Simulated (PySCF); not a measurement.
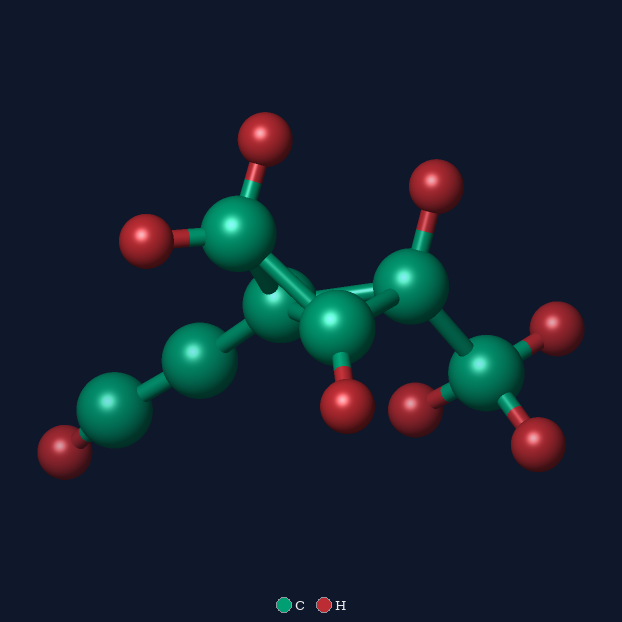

Geometry: a frame of a GFN2-xTB molecular-dynamics simulation, not a minimum. Level of theory: PBE0/pcSseg-1, gas phase (PySCF 2.14.0).

Computed properties:

The species is C₇H₈ (`C#C[C@@]12C[C@@H]1[C@H]2C`).
- dipole moment: 0.72 D
- HOMO energy (Kohn–Sham orbital): −6.48 eV
- LUMO energy (Kohn–Sham orbital): 0.17 eV
- HOMO–LUMO gap: 6.65 eV

The PBE0/pcSseg-1 NMR shielding run behind this (15 atoms in its input) took 50 s of wall time on one thread (processor not recorded).
